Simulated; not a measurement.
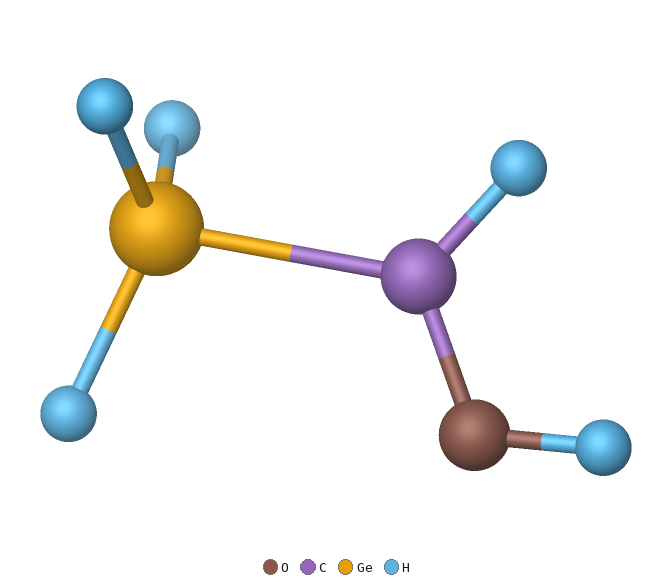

Charge +1, singlet. The computed structure is the end point of a PBE0-D4/def2-TZVP optimisation. No frequency run is at hand to confirm it as a minimum. Properties computed with RHF-CCSD(T), frozen core/def2-TZVPP.

Computed properties:

The species is CH5GeO(+).
- T1 diagnostic: 0.016

Cost: the CCSD(T)/def2-TZVPP run behind this (8 atoms in its input) took 65 s of wall time on 2 threads of Arm Neoverse V1. The host was shared, and the program was a development build.
